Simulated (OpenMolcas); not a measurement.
# A workflow on doublet [C2H4]+

Aim: the energy (ROHF/STO-3G), then a single-point energy (CASSCF(3,3)/STO-3G), then the energy (CASPT2(3,3)/STO-3G), then the energy (SC-NEVPT2(3,3)/STO-3G), then a single-point energy (MRCI(3,3)/STO-3G) of doublet [C2H4]+. 

The calculation is run with OpenMolcas 26.06.

1 further run of the same task is left out (set aside as unsound or not needed).

**1. The structure to begin with**

The species is [C2H4]+ (6 atoms), meant as a doublet with charge +1. SMILES of the parent species: `C=C`. The coordinates come from a PBE0-D4/def2-TZVP relaxation. That shape belongs to the parent species and isn't relaxed for this state.

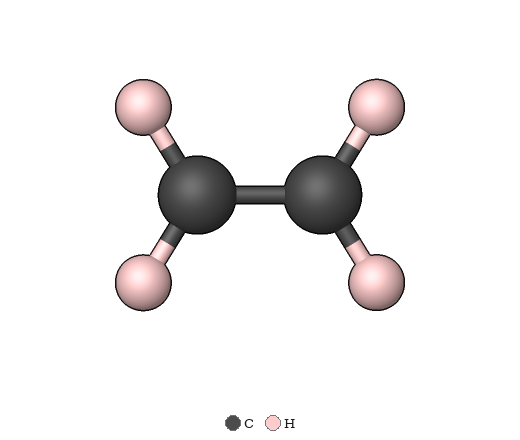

Viewed from a chosen angle; carbon dark grey, hydrogen pink.

**2. A single-point energy at ROHF/STO-3G (run 1)**

Contents of struct.xyz:

```xyz
6

C     -0.087440    -0.639940    -0.142820
C      0.087490     0.639940     0.142810
H      0.031980    -1.412740     0.608940
H     -0.357440    -0.969100    -1.140500
H     -0.032090     1.412740    -0.608910
H      0.357510     0.969090     1.140480
```

Contents of step1.inp:

```
* C2H4 Hartree-Fock
>>> EXPORT MOLCAS_PRINT=2

&gateway
  baslib=$CurrDir
  coord=struct.xyz
  basis=STO-3G
  group=NoSym

&seward

&scf
  uhf
  charge=1
  spin=2
  scramble=0.25
  prorbitals=1 1

&rasscf
  fileorb=$Project.UnaOrb
  spin=2
  nactel=1 0 0
  inactive=7
  ras2=1
  outorbitals=Canonical
  orblisting=Nothing
```

The basis set STO-3G is read from a file made from the Basis Set Exchange's data (not shown).

Command:

```sh
$ export MOLCAS_MEM=1860
$ pymolcas step1.inp > step1.log
```

What it wrote:

```text
--- Start Module: gateway ---
[...]
--- Stop Module: gateway /rc=_RC_ALL_IS_WELL_ ---
[...]
      Basis functions           14
[...]
--- Start Module: scf ---
[...]
       Convergence after  15 Iterations
[...]
::    Total SCF energy                                -76.7824405228
[...]
      Total spin, S                                     0.5019971925
[...]
--- Stop Module: scf /rc=_RC_ALL_IS_WELL_ ---
[...]
--- Start Module: rasscf ---
[...]
      Number of active orbitals                  1
[...]
      Spin quantum number                      0.5
[...]
      Active orbitals                            1
[...]
      Number of CSFs                             1
[...]
      Number of root(s) required                 1
[...]
      Convergence after  8 iterations
[...]
      printout of CI-coefficients larger than  0.05 for root  1
      energy=     -76.781106
      conf/sym  1     Coeff  Weight
             1  u   1.00000 1.00000
      Natural orbitals and occupation numbers for root  1
      sym 1:   1.000000
      ************************************************************************************************************************
      *                                                    Final results                                                     *
[...]
::    RASSCF root number  1 Total energy:    -76.78110589
[...]
      Total electronic charge=   15.000000
      Total            charge=    1.000000
[...]
      Dipole Moment (debye):
      Origin of the operator (angstrom)=    0.0000   -0.0000   -0.0000
                   X= -4.8596E-05               Y= -7.1097E-05               Z=  1.7917E-07           Total=  8.6118E-05
      Center of Charge (angstrom)
[...]
--- Stop Module: rasscf /rc=_RC_ALL_IS_WELL_ ---
[...]
```

Run time: 3.9 s. Hardware: 1 thread of Arm Neoverse N1, shared host; peak memory 0.37 GiB.

**3. A single-point energy at CASSCF(3,3)/STO-3G (run 2)**

struct.xyz is that of step 2.

Contents of step2.input:

```
* C2H4 CASSCF
&GATEWAY
BASLIB
$CurrDir
COORD
struct.xyz
BASIS
STO-3G
GROUP
NoSym
&SEWARD
&RASSCF
FILEORB
$CurrDir/step1.RasOrb
SPIN
2
NACTEL
3 0 0
INACTIVE
6
RAS2
3
ORBLISTING
Nothing
ORBAPPEAR
Compact
```

The basis set STO-3G is read from a file made from the Basis Set Exchange's data (not shown).

Command:

```sh
$ export MOLCAS_MEM=1860
$ pymolcas step2.input > step2.log
```

What it wrote:

```text
--- Start Module: gateway ---
[...]
--- Stop Module: gateway /rc=_RC_ALL_IS_WELL_ ---
--- Start Module: seward ---
[...]
      Basis functions           14
--- Stop Module: seward /rc=_RC_ALL_IS_WELL_ ---
--- Start Module: rasscf ---
[...]
      Number of active orbitals                  3
[...]
      Spin quantum number                      0.5
[...]
      Active orbitals                            3
[...]
      Number of CSFs                             8
[...]
      Number of root(s) required                 1
[...]
      Convergence after 63 iterations
[...]
      printout of CI-coefficients larger than  0.05 for root  1
      energy=     -76.796167
      conf/sym  111     Coeff  Weight
             1  2u0   0.99545 0.99091
             8  0u2   0.09085 0.00825
      Natural orbitals and occupation numbers for root  1
      sym 1:   1.982657   1.000000   0.017343
      ************************************************************************************************************************
      *                                                    Final results                                                     *
[...]
::    RASSCF root number  1 Total energy:    -76.79616723
[...]
      Total electronic charge=   15.000000
      Total            charge=    1.000000
[...]
      Dipole Moment (debye):
      Origin of the operator (angstrom)=    0.0000   -0.0000   -0.0000
                   X=  1.6893E-06               Y= -7.8106E-02               Z=  2.6644E-02           Total=  8.2525E-02
      Center of Charge (angstrom)
[...]
--- Stop Module: rasscf /rc=_RC_ALL_IS_WELL_ ---
[...]
```

Wall time 4.2 s (1 thread of Arm Neoverse N1, shared host); peak memory 0.37 GiB.

**4. A single-point energy at CASPT2(3,3)/STO-3G (run 3)**

struct.xyz is that of step 3.

Contents of step3.inp:

```
* C2H4 CASPT2
&GATEWAY
BASLIB=$CurrDir
COORD=struct.xyz
BASIS=STO-3G
GROUP=NoSym
&SEWARD
&RASSCF
FILEORB=$CurrDir/step2.RasOrb
SPIN=2
NACTEL=3 0 0
INACTIVE=6
RAS2=3
ORBLISTING=Nothing
ORBAPPEAR=Compact
&CASPT2
IMAGINARY=0.1
FROZEN=2
```

The basis set STO-3G is read from a file made from the Basis Set Exchange's data (not shown).

Command:

```sh
$ export MOLCAS_MEM=1860
$ pymolcas step3.inp > step3.log
```

What it wrote:

```text
--- Start Module: gateway ---
[...]
--- Stop Module: gateway /rc=_RC_ALL_IS_WELL_ ---
[...]
      Basis functions           14
[...]
--- Start Module: rasscf ---
[...]
      Number of active orbitals                  3
[...]
      Spin quantum number                      0.5
[...]
      Active orbitals                            3
[...]
      Number of CSFs                             8
[...]
      Number of root(s) required                 1
[...]
      Convergence after  4 iterations
[...]
      printout of CI-coefficients larger than  0.05 for root  1
      energy=     -76.796167
      conf/sym  111     Coeff  Weight
             1  2u0   0.99545 0.99091
             8  0u2   0.09085 0.00825
      Natural orbitals and occupation numbers for root  1
      sym 1:   1.982657   1.000000   0.017343
      ************************************************************************************************************************
      *                                                    Final results                                                     *
[...]
::    RASSCF root number  1 Total energy:    -76.79616723
[...]
      Total electronic charge=   15.000000
      Total            charge=    1.000000
[...]
      Dipole Moment (debye):
      Origin of the operator (angstrom)=    0.0000   -0.0000   -0.0000
                   X=  1.8208E-06               Y= -7.8182E-02               Z=  2.6615E-02           Total=  8.2588E-02
      Center of Charge (angstrom)
[...]
--- Stop Module: rasscf /rc=_RC_ALL_IS_WELL_ ---
--- Start Module: caspt2 ---
[...]
 ###    WARNING: User changed nr of frozen orbitals.                         ###
 ###############################################################################
[...]
      E2 (Variational):          -0.0730923641
      Total energy:             -76.8692595926
[...]
      Reference weight:           0.97218
[...]
::    CASPT2 Root  1     Total energy:    -76.86925959
[...]
--- Stop Module: caspt2 /rc=_RC_ALL_IS_WELL_ ---
[...]
```

Run time: 2.6 s. Hardware: 1 thread of Arm Neoverse N1, shared host; peak memory 0.37 GiB.

**5. A single-point energy at SC-NEVPT2(3,3)/STO-3G (run 4)**

struct.xyz is that of step 4.

Contents of step4.input:

```
* C2H4 NEVPT2
>>> EXPORT MOLCAS_PRINT=2

&GATEWAY
 BasLib
 $CurrDir
 Coord
 struct.xyz
 Basis
 STO-3G
 Group
 NoSym

&SEWARD

&RASSCF
 FileOrb
 $CurrDir/step2.RasOrb
 Spin
 2
 Nactel
 3 0 0
 Inactive
 6
 Ras2
 3
 OrbListing
 Nothing
 OrbAppear
 Compact

&CASPT2
 SC-NEVPT2
 Frozen
 2
```

The basis set STO-3G is read from a file made from the Basis Set Exchange's data (not shown).

Command:

```sh
$ export MOLCAS_MEM=1860
$ pymolcas step4.input > step4.log
```

What it wrote:

```text
--- Start Module: gateway ---
[...]
--- Stop Module: gateway /rc=_RC_ALL_IS_WELL_ ---
[...]
      Basis functions           14
[...]
--- Start Module: rasscf ---
[...]
      Number of active orbitals                  3
[...]
      Spin quantum number                      0.5
[...]
      Active orbitals                            3
[...]
      Number of CSFs                             8
[...]
      Number of root(s) required                 1
[...]
      Convergence after  4 iterations
[...]
      printout of CI-coefficients larger than  0.05 for root  1
      energy=     -76.796167
      conf/sym  111     Coeff  Weight
             1  2u0   0.99545 0.99091
             8  0u2   0.09085 0.00825
      Natural orbitals and occupation numbers for root  1
      sym 1:   1.982657   1.000000   0.017343
      ************************************************************************************************************************
      *                                                    Final results                                                     *
[...]
::    RASSCF root number  1 Total energy:    -76.79616723
[...]
      Total electronic charge=   15.000000
      Total            charge=    1.000000
[...]
      Dipole Moment (debye):
      Origin of the operator (angstrom)=    0.0000   -0.0000   -0.0000
                   X=  1.8208E-06               Y= -7.8182E-02               Z=  2.6615E-02           Total=  8.2588E-02
      Center of Charge (angstrom)
[...]
--- Stop Module: rasscf /rc=_RC_ALL_IS_WELL_ ---
--- Start Module: caspt2 ---
[...]
 ###    WARNING: User changed nr of frozen orbitals.                         ###
 ###############################################################################
[...]
      E2 (Variational):          -0.0728327345
[...]
      E2 (Variational):          -0.0726473071
      Total energy:             -76.8688145356
[...]
      Reference weight:           0.97238
[...]
::    SC-NEVPT2 Root  1     Total energy:    -76.86881454
[...]
--- Stop Module: caspt2 /rc=_RC_ALL_IS_WELL_ ---
[...]
```

Wall time 2.6 s (1 thread of Arm Neoverse N1, shared host); peak memory 0.37 GiB.

**6. A single-point energy at MRCI(3,3)/STO-3G (run 5)**

struct.xyz is that of step 5.

Contents of step5.inp:

```
&GATEWAY
  BasLib
  $CurrDir
  Coord
  struct.xyz
  Basis
  STO-3G
  Group
  NoSym

&SEWARD

&RASSCF
  FileOrb
  $CurrDir/step2.RasOrb
  Spin
  2
  Nactel
  3 0 0
  Inactive
  6
  Ras2
  3
  OrbListing
  Nothing
  OrbAppear
  Compact

&MOTRA
  LumOrb
  Frozen
  2

&GUGA
  Electrons
  11
  Spin
  2
  Inactive
  4
  Active
  3
  CIAll
  1

&MRCI
  SDCI
```

The basis set STO-3G is read from a file made from the Basis Set Exchange's data (not shown).

Command:

```sh
$ export MOLCAS_MEM=1860
$ pymolcas step5.inp > step5.log
```

What it wrote:

```text
--- Start Module: gateway ---
[...]
--- Stop Module: gateway /rc=_RC_ALL_IS_WELL_ ---
[...]
      Basis functions           14
[...]
      Number of active orbitals                  3
[...]
      Spin quantum number                      0.5
[...]
      Active orbitals                            3
[...]
      Number of CSFs                             8
[...]
      Number of root(s) required                 1
[...]
      Convergence after  4 iterations
[...]
      printout of CI-coefficients larger than  0.05 for root  1
      energy=     -76.796167
      conf/sym  111     Coeff  Weight
             1  2u0   0.99545 0.99091
             8  0u2   0.09085 0.00825
      Natural orbitals and occupation numbers for root  1
      sym 1:   1.982657   1.000000   0.017343
      ************************************************************************************************************************
      *                                                    Final results                                                     *
[...]
::    RASSCF root number  1 Total energy:    -76.79616723
[...]
      Dipole Moment (debye):
      Origin of the operator (angstrom)=    0.0000   -0.0000   -0.0000
                   X=  1.8208E-06               Y= -7.8182E-02               Z=  2.6615E-02           Total=  8.2588E-02
      Center of Charge (angstrom)
[...]
      *** WARNING: Default frozen orbitals is overwritten by user input.
      *** Default values:   2
[...]
--- Start Module: guga ---
[...]
--- Stop Module: guga /rc=_RC_ALL_IS_WELL_ ---
--- Start Module: mrci ---
[...]
       (But an ACPF correction will be computed)
       USE THE DEFAULT ACPF G-VALUE GFAC=  0.18181818181818182
[...]
                      CI ENERGY:   -76.89103962
[...]
                ACPF CORRECTION:    -0.00389280
[...]
      Total electronic charge=   15.000000
      Total            charge=    1.000000
[...]
     ACPF CORRECTION:     -0.00389280
[...]
  CI State   1     Total energy:    -76.89103962     QDav:     -0.00480165     QACPF:     -0.00389280
[...]
--- Stop Module: mrci /rc=_RC_ALL_IS_WELL_ ---
[...]
```

Wall time 3 s (1 thread of Arm Neoverse N1, shared host); peak memory 0.37 GiB.

**7. Outcome**

| quantity | value |
| --- | --- |
| run 1, ROHF/STO-3G: total energy | -76.78111 Eh |
| run 2, CASSCF(3,3)/STO-3G | no result (a known fault or a wrong state: its values are left out) |
| run 3, CASPT2(3,3)/STO-3G | no result (a known fault or a wrong state: its values are left out) |
| run 4, SC-NEVPT2(3,3)/STO-3G | no result (a known fault or a wrong state: its values are left out) |
| run 5, MRCI(3,3)/STO-3G | no result (a known fault or a wrong state: its values are left out) |

Mulliken charges (run 1, ROHF/STO-3G) run from +0.08 on C1 to +0.21 on H3; they depend strongly on the basis. 4 of the 5 runs ended normally but are set aside, since settings or state are in doubt.
